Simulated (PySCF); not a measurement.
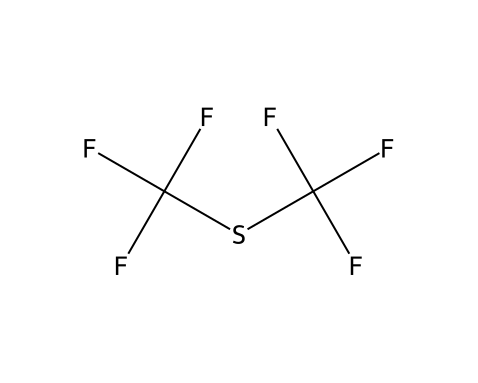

(Drawn from a calculation with PySCF.)

Question: Transcribe the drawing into SMILES.

Answer: FC(F)(F)SC(F)(F)F

Question: Give the formula, hydrogens included.

Answer: C2F6S.

Run time: the PBE0-D3(BJ)/def2-SVP geometry optimisation behind this (9 atoms in its input) took 50 s on one thread of Arm Neoverse V1, with a peak memory of 0.54 GiB. The host was shared with other jobs.
